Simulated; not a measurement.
GdRh: single-point calculation (part 1 of 2)

GdRh (16 atoms in the cell), computed with DFT PBE, scalar-relativistic, plane waves, PAW, spin-polarised.

The structure was built on a prototype by a generator; it need not be a known phase. It belongs to a series of runs on one base structure; here: the perfect crystal in a cell of 16 atoms. Figures and captions count atoms from 1; the log counts them from 0 in places.

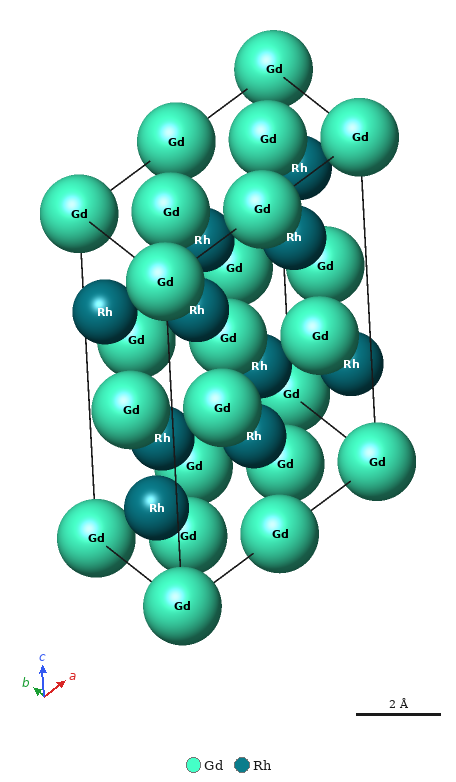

**Figure 1.** The structure as given in the input (spheres-only view of the cell of the calculation, seen slightly off an axis). An atom can appear more than once, as a periodic image.

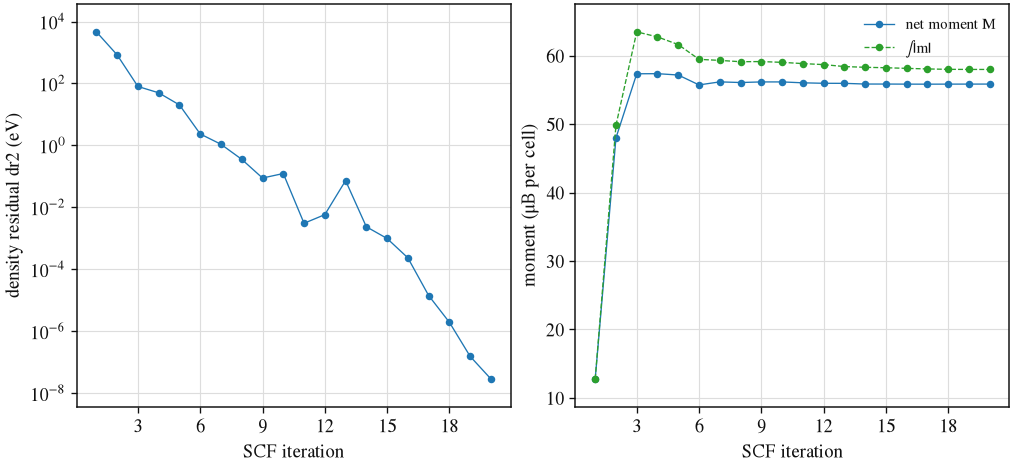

**Figure 2.** Convergence of the self-consistent field: density residual dr2 and magnetic moment against the SCF iteration. The residual comes down, with one marked jump up, by a factor of about 15, at step 13. The net moment goes from 12.8 to 55.8 μB per cell.

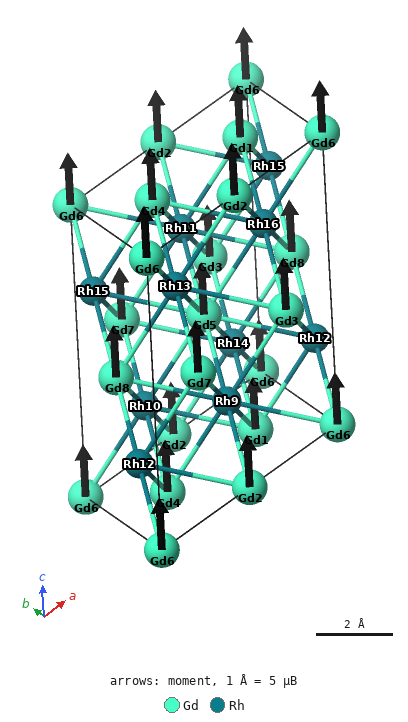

**Figure 3.** Magnetic moments of the sites as black arrows (ball-and-stick view of the cell of the calculation, seen slightly off an axis; atoms are numbered from 1 in the order of the input); small moments hardly show. The run is collinear, so the axis drawn is arbitrary. Site moments: all 8 Gd atoms (6.97 μB); all 8 Rh atoms (−0.13 μB). They are counted near the atoms and needn't add up to the moment of the cell.

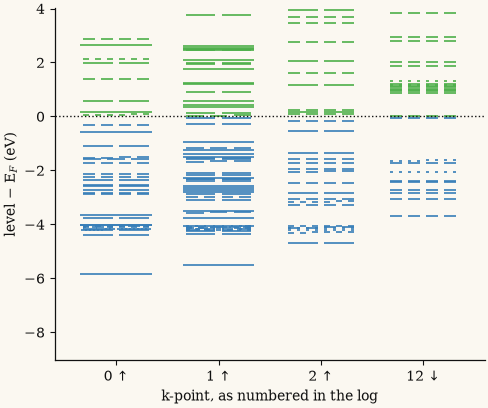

**Figure 4.** Kohn–Sham levels near the Fermi level (dotted) at the few k-points that the log prints; levels within 0.02 eV of each other stand side by side. The system is metallic on the full mesh.

The input and output of the run follow.

## Input
```yaml
crystal:
  lattice:
    - [-6.9280837108, 0.0, 0.0]
    - [-3.4640418554, 6.9280837108, 0.0]
    - [-3.4640418554, 0.0, -6.9280837108]
  atoms:
    - { symbol: Gd, position: [0.75, 0.5, 0.0], spin: 7.67 }
    - { symbol: Gd, position: [0.5, 0.0, 0.0], spin: 7.67 }
    - { symbol: Gd, position: [0.75, 0.0, 0.5], spin: 7.67 }
    - { symbol: Gd, position: [0.25, 0.5, 0.0], spin: 7.67 }
    - { symbol: Gd, position: [0.5, 0.5, 0.5], spin: 7.67 }
    - { symbol: Gd, position: [0.0, 0.0, 0.0], spin: 7.67 }
    - { symbol: Gd, position: [0.25, 0.0, 0.5], spin: 7.67 }
    - { symbol: Gd, position: [0.0, 0.5, 0.5], spin: 7.67 }
    - { symbol: Rh, position: [0.5, 0.25, 0.25], spin: -0.18 }
    - { symbol: Rh, position: [0.25, 0.75, 0.25], spin: -0.18 }
    - { symbol: Rh, position: [0.5, 0.75, 0.75], spin: -0.18 }
    - { symbol: Rh, position: [0.0, 0.25, 0.25], spin: -0.18 }
    - { symbol: Rh, position: [0.25, 0.25, 0.75], spin: -0.18 }
    - { symbol: Rh, position: [0.75, 0.75, 0.25], spin: -0.18 }
    - { symbol: Rh, position: [0.0, 0.75, 0.75], spin: -0.18 }
    - { symbol: Rh, position: [0.75, 0.25, 0.75], spin: -0.18 }
basis:
  ecutwfc: 420
  xc_grid: 2
kpoints:
  mp_grid: { grid: [4, 4, 4], shift: [0.0, 0.0, 0.0] }
hamiltonian:
  xc: pbe
scf:
  occupations: { method: gaussian, width: 0.05 }
  lower_state_search: "off"
output:
  forces: true
  stress: true
  eigenvalues: true
  populations: true
magnetization:
  spin_polarized: true
```

Run as:
```bash
dft run input.yaml --threads 8 --pin off --max-ram 14336MiB --backend cpu --events-out ev --progress --plain --runs-dir out
```

## The program's output
```
Gd: projections on atomic orbitals take those of the free atom [Kr 4d10] 4f7 5s2 5p6 5d1 6s2, of charge +0.00 (hamiltonian.pseudopotentials.projection_atoms); the dataset's partial waves leave at most 2.5e-4 of an orbital's norm unspanned inside its sphere
Engine: dft, aarch64-unknown-linux-gnu
Pseudopotentials: kind: paw
Pseudopotential: Gd, paw, valence charge 18, recommended cutoff 420 eV (normal), Gd.paw
Pseudopotential: Rh, paw, valence charge 17, recommended cutoff 420 eV (normal), Rh.paw
Functional definition: PBE
  parameter kappa = 0.804
  parameter beta = 0.06672455060314922
  exchange = pbe_x(kappa = kappa, mu = beta*pi^2/3)
  correlation = pbe_c(beta = beta)
Crystal: 16 atoms, lattice volume = 332.537 Å³
Basis set: ecut = 420 eV, 6527 PW (Γ), exchange–correlation on 96×108×108 points (8 copies of the dense FFT grid, shifted against one another)
Bands: 206, of which v1, the nominal top of the filled ones, is band 140 counted from 1 (139 counted from 0)
Symmetry: 128 space group operations
Space group: Pm-3m (ITA 221), of the structure as read, at distance tolerance 6.9e-5 Å
Magnetic group: BNS 221.92 (UNI 1594), of the structure as read, at distance tolerance 6.9e-5 Å
k-points: 13 of 64
Non-local potential: Gd, projectors of the file, l = 0: 3, l = 1: 2, l = 2: 2, l = 3: 3
Non-local potential: Rh, projectors of the file, l = 0: 3, l = 1: 2, l = 2: 2, l = 3: 1
PAW form: soft (Blöchl's): semilocal exchange-correlation on the pseudo side does not see the compensation charge
PAW one-centre angular grid: Gd, 590 points (default); XC on 64 Gauss nodes
PAW one-centre angular grid: Rh, 590 points (default); XC on 64 Gauss nodes
Initial density: superposition of atomic densities (chi_scale 0.1, normalization cell, long waves kept (reshape's long-wave potential 0.00 eV rms))
Starting moments: Σ|m| = 62.8 μB on 16 of 16 sites
Initial wavefunctions: pseudopotential atomic-orbital guess
Functional: x = pbe(κ = 0.804, μ = 0.2195149727645171), c = pbe(β = 0.06672455060314922)
SCF iter   1: F=—  HF=-125996.692220 eV  |F-HF|=—  |Δ(HF+E_count)|=         —  Δρ=7.35e-1 (↑3.13e-1 ↓7.35e-1)  dr2=4.64e3  dr2_m=2.09e2  M=12.764 μB ∫|m|=12.785 μB  β_m=0.03  ethr=3.10e-3  ⟨swp⟩=5.7  Hψ=16431  notcnv=0  defer=61
Mixer restart at iter 1: flushing history
preconditioner: auto → Kerker (q_TF=auto, 2.651 Å⁻¹)  [metal: Δε(μ)=0.007 eV  Ē_g=9.737 eV  σ=0.050 eV  W_gap=0.07  n_scr=98 (ndim 8)  ℏωp=28.8 eV  f_vac=0.000  D(μ)=30.86/eV (n_scr^D=376)]
spin=Collinear: Kerker preconditioning applied to the charge; magnetization (m = ρ↑ − ρ↓) channel mixes plain (no charge-response kernel on spin).
SCF iter   2: F=—  HF=-125915.204010 eV  |F-HF|=—  |Δ(HF+E_count)|=    8.15e1  Δρ=2.44e-1 (↑2.44e-1 ↓1.90e-1)  dr2=8.36e2  dr2_m=3.81e1  M=47.979 μB ∫|m|=49.821 μB  β_m=0.11  ethr=3.10e-3  ⟨swp⟩=3.5  Hψ=10129  notcnv=0  defer=893
Mixer restart at iter 2: flushing history
SCF iter   3: F=—  HF=-125889.212710 eV  |F-HF|=—  |Δ(HF+E_count)|=    2.60e1  Δρ=2.46e-1 (↑1.73e-1 ↓2.46e-1)  dr2=8.01e1  dr2_m=1.21e2  M=57.350 μB ∫|m|=63.473 μB  β_m=0.08  ethr=3.10e-3  ⟨swp⟩=3.6  Hψ=10797  notcnv=0  defer=847
Mixer restart at iter 3: flushing history
SCF iter   4: F=—  HF=-125884.686660 eV  |F-HF|=—  |Δ(HF+E_count)|=    4.53e0  Δρ=2.24e-1 (↑1.63e-1 ↓2.24e-1)  dr2=5.00e1  dr2_m=1.07e2  M=57.365 μB ∫|m|=62.736 μB  β_m=0.13  ethr=3.10e-3  ⟨swp⟩=3.0  Hψ=8702  notcnv=0  defer=781
Mixer restart at iter 4: flushing history
SCF iter   5: F=—  HF=-125881.748382 eV  |F-HF|=—  |Δ(HF+E_count)|=    2.94e0  Δρ=1.91e-1 (↑1.47e-1 ↓1.91e-1)  dr2=2.03e1  dr2_m=8.38e1  M=57.169 μB ∫|m|=61.615 μB  β_m=0.85  ethr=3.10e-3  ⟨swp⟩=2.9  Hψ=8270  notcnv=0  defer=786
Mixer restart at iter 5: flushing history
SCF iter   6: F=—  HF=-125870.531662 eV  |F-HF|=—  |Δ(HF+E_count)|=    1.12e1  Δρ=4.72e-2 (↑2.76e-2 ↓4.72e-2)  dr2=2.35e0  dr2_m=3.82e0  M=55.722 μB ∫|m|=59.458 μB  β_m=0.30  ethr=3.10e-3  ⟨swp⟩=2.7  Hψ=10415  notcnv=0  defer=806
SCF iter   7: F=—  HF=-125882.010310 eV  |F-HF|=—  |Δ(HF+E_count)|=    1.15e1  Δρ=3.77e-2 (↑2.23e-2 ↓3.77e-2)  dr2=1.09e0  dr2_m=2.53e0  M=56.167 μB ∫|m|=59.305 μB  β_m=0.30  ethr=8.40e-4  ⟨swp⟩=2.3  Hψ=9157  notcnv=0  defer=816
SCF iter   8: F=—  HF=-125887.556790 eV  |F-HF|=—  |Δ(HF+E_count)|=    5.55e0  Δρ=2.60e-2 (↑1.61e-2 ↓2.60e-2)  dr2=3.56e-1  dr2_m=1.27e0  M=56.072 μB ∫|m|=59.112 μB  β_m=0.30  ethr=3.90e-4  ⟨swp⟩=2.2  Hψ=8208  notcnv=0  defer=814
SCF iter   9: F=—  HF=-125890.623434 eV  |F-HF|=—  |Δ(HF+E_count)|=    3.07e0  Δρ=1.98e-2 (↑1.55e-2 ↓1.98e-2)  dr2=8.87e-2  dr2_m=9.45e-1  M=56.160 μB ∫|m|=59.135 μB  β_m=0.30  ethr=1.27e-4  ⟨swp⟩=2.5  Hψ=10339  notcnv=0  defer=814
SCF iter  10: F=—  HF=-125891.812692 eV  |F-HF|=—  |Δ(HF+E_count)|=    1.19e0  Δρ=1.47e-2 (↑1.21e-2 ↓1.47e-2)  dr2=1.24e-1  dr2_m=5.39e-1  M=56.160 μB ∫|m|=59.019 μB  β_m=0.30  ethr=3.17e-5  ⟨swp⟩=2.5  Hψ=8763  notcnv=0  defer=814
SCF iter  11: F=—  HF=-125892.400520 eV  |F-HF|=—  |Δ(HF+E_count)|=   5.88e-1  Δρ=9.55e-3 (↑9.55e-3 ↓8.67e-3)  dr2=3.07e-3  dr2_m=2.52e-1  M=56.029 μB ∫|m|=58.837 μB  β_m=0.30  ethr=3.17e-5  ⟨swp⟩=2.5  Hψ=9468  notcnv=0  defer=814
Mixer restart at iter 11: flushing history
spin-set hold released at iteration 11 (site moments contracting): the magnetisation degrees of freedom join the quasi-Newton model from the next iteration; the mixer history was flushed
SCF iter  12: F=—  HF=-125892.684936 eV  |F-HF|=—  |Δ(HF+E_count)|=   2.84e-1  Δρ=7.28e-3 (↑7.28e-3 ↓5.76e-3)  dr2=5.83e-3  dr2_m=1.29e-1  M=55.960 μB ∫|m|=58.690 μB  β_m=0.65  ethr=1.10e-6  ⟨swp⟩=2.4  Hψ=9120  notcnv=0  defer=814
SCF iter  13: F=—  HF=-125893.010236 eV  |F-HF|=—  |Δ(HF+E_count)|=   3.25e-1  Δρ=2.51e-3 (↑2.08e-3 ↓2.51e-3)  dr2=7.32e-2  dr2_m=1.64e-3  M=55.952 μB ∫|m|=58.405 μB  β_m=0.51  ethr=1.10e-6  ⟨swp⟩=3.8  Hψ=11304  notcnv=0  defer=817
SCF iter  14: F=—  HF=-125892.988422 eV  |F-HF|=—  |Δ(HF+E_count)|=   2.18e-2  Δρ=9.12e-4 (↑2.47e-4 ↓9.12e-4)  dr2=2.37e-3  dr2_m=8.18e-4  M=55.851 μB ∫|m|=58.296 μB  β_m=0.56  ethr=1.10e-6  ⟨swp⟩=3.0  Hψ=9786  notcnv=0  defer=810
SCF iter  15: F=—  HF=-125892.989190 eV  |F-HF|=—  |Δ(HF+E_count)|=   7.67e-4  Δρ=5.54e-4 (↑5.54e-4 ↓4.10e-4)  dr2=9.91e-4  dr2_m=5.90e-4  M=55.849 μB ∫|m|=58.233 μB  β_m=0.78  ethr=8.48e-7  ⟨swp⟩=2.1  Hψ=7382  notcnv=0  defer=810
SCF iter  16: F=—  HF=-125892.989870 eV  |F-HF|=—  |Δ(HF+E_count)|=   6.80e-4  Δρ=3.70e-4 (↑2.15e-4 ↓3.70e-4)  dr2=2.35e-4  dr2_m=2.26e-4  M=55.838 μB ∫|m|=58.140 μB  β_m=0.89  ethr=3.54e-7  ⟨swp⟩=2.0  Hψ=6519  notcnv=0  defer=810
SCF iter  17: F=—  HF=-125892.990133 eV  |F-HF|=—  |Δ(HF+E_count)|=   2.63e-4  Δρ=1.74e-4 (↑1.28e-4 ↓1.74e-4)  dr2=1.43e-5  dr2_m=6.70e-5  M=55.832 μB ∫|m|=58.056 μB  β_m=0.95  ethr=8.40e-8  ⟨swp⟩=2.3  Hψ=7797  notcnv=0  defer=810
SCF iter  18: F=—  HF=-125892.990592 eV  |F-HF|=—  |Δ(HF+E_count)|=   4.59e-4  Δρ=5.48e-5 (↑3.63e-5 ↓5.48e-5)  dr2=1.95e-6  dr2_m=5.72e-6  M=55.839 μB ∫|m|=58.000 μB  β_m=0.97  ethr=5.09e-9  ⟨swp⟩=3.0  Hψ=8938  notcnv=0  defer=810
SCF iter  19: F=—  HF=-125892.990599 eV  |F-HF|=—  |Δ(HF+E_count)|=   6.96e-6  Δρ=1.30e-5 (↑1.23e-5 ↓1.30e-5)  dr2=1.55e-7  dr2_m=4.19e-7  M=55.843 μB ∫|m|=57.984 μB  β_m=0.99  ethr=6.95e-10  ⟨swp⟩=2.9  Hψ=8682  notcnv=0  defer=810
SCF iter  20: F=-125892.990599 eV  HF=-125892.990599 eV  |F-HF|=4.74e-9  |Δ(HF+E_count)|=   4.82e-7  Δρ=2.51e-6 (↑2.51e-6 ↓2.42e-6)  dr2=2.89e-8  dr2_m=1.16e-8  M=55.846 μB ∫|m|=57.983 μB  ethr=3.57e-11  ⟨swp⟩=11.1  Hψ=25710  notcnv=0
SCF 1 converged in 20 iterations: F = -125892.990599 eV  dr2 = 2.89e-8
  greatest PAW one-centre occupation: 1.000 electrons in one spin orbital (limit 2), on the Rh atom at site 15 (counted from 0), in its partial waves of l = 0
SCF converged after 20 iterations
Magnetization: 55.8459 μB (167.9230 up, 112.0770 down)
Absolute magnetization: 57.9831 μB (∫|ρ↑−ρ↓|, with the PAW one-centre terms)
Spin contamination: 0.7888 ħ² per cell (⟨S²⟩ above its minimum at these occupations)
Per-site moments (μB) at R_I (Å): [(6.965455700999226, 1.2374786517014544), (6.965455700999225, 1.2374786517014544), (6.965455700999226, 1.2374786517014547), (6.965455700999226, 1.2374786517014544), (6.965455700999225, 1.2374786517014547), (6.965455700999225, 1.2374786517014544), (6.965455700999226, 1.2374786517014544), (6.965455700999226, 1.2374786517014544), (-0.12947248160668695, 1.2374786517014547), (-0.1294724816066887, 1.2374786517014544), (-0.12947248160668853, 1.2374786517014544), (-0.12947248160668695, 1.2374786517014547), (-0.12947248160668828, 1.2374786517014544), (-0.12947248160668764, 1.2374786517014549), (-0.12947248160668853, 1.2374786517014544), (-0.12947248160668828, 1.2374786517014544)]
Free energy (F): -125892.990599 eV
Harris-Foulkes:  -125892.990599 eV  (|F-HF|=4.74e-9)
Internal energy: -125892.966133 eV  (E = F + TS)
E sigma→0 (E₀):  -125892.978366 eV
Entropy (-TS):   -0.024466 eV (-1.529 meV/atom)
Fermi energy:    17.058201 eV
--- Per-component energies (eV) ---
  E_band       = -811.238975
  E_kinetic    = 7833.779439
  E_local      = -29205.377642  (includes V_loc(G=0)·N_el)
  E_nonlocal   = 5178.109644
  E_hartree    = 11333.501210
  E_xc         = -3647.149649
  E_vxc        = -4259.043812  (∫ρ·V_xc dr)
  E_paw        = -80305.564727  (= ΣΔE_a)
  E_vpaw       = -3025.684327  (= ΣTr[D̂ρ^β])
  E_aug_tail   = 0.006983  (compensation charges beyond the density's cutoff)
  E_ewald      = -37080.271391
  E_smearing   = -0.024466  (= −TS)
  E_closure    = -0.000000  (closes the sum)
  Σ components = -125892.990599   (vs F -125892.990599, Δ=0.00e0)
--- Forces (eV/Å), atoms counted from 1 ---
  atom   1  Gd    -0.00000000     0.00000000     0.00000000
  atom   2  Gd    -0.00000000    -0.00000000     0.00000000
  atom   3  Gd    -0.00000000     0.00000000    -0.00000000
  atom   4  Gd     0.00000000    -0.00000000    -0.00000000
  atom   5  Gd    -0.00000000    -0.00000000     0.00000000
  atom   6  Gd     0.00000000    -0.00000000    -0.00000000
  atom   7  Gd     0.00000000     0.00000000     0.00000000
  atom   8  Gd     0.00000000    -0.00000000    -0.00000000
  atom   9  Rh     0.00000000     0.00000000     0.00000000
  atom  10  Rh    -0.00000000     0.00000000     0.00000000
  atom  11  Rh     0.00000000    -0.00000000     0.00000000
  atom  12  Rh     0.00000000    -0.00000000     0.00000000
  atom  13  Rh    -0.00000000    -0.00000000    -0.00000000
  atom  14  Rh     0.00000000     0.00000000     0.00000000
  atom  15  Rh     0.00000000     0.00000000     0.00000000
  atom  16  Rh    -0.00000000     0.00000000    -0.00000000
  max |Σ_I F_I| component: 6.09e-27 eV/Å
--- Stress (GPa, compression-positive) ---
        0.022194       0.000000       0.000000
        0.000000       0.047213       0.000000
        0.000000      -0.000000       0.047213
  P = ⅓ Tr σ = 0.0389 GPa (0.389 kbar)
--- Band table (eV; the first three rows and the last of 26) ---
```

Run time: the PBE single point behind this (16 atoms in its input) needed 36 s of wall time on 8 threads of Arm Neoverse V2, with a peak memory of 3.2 GiB. The host was shared with other jobs. The program was a development build.
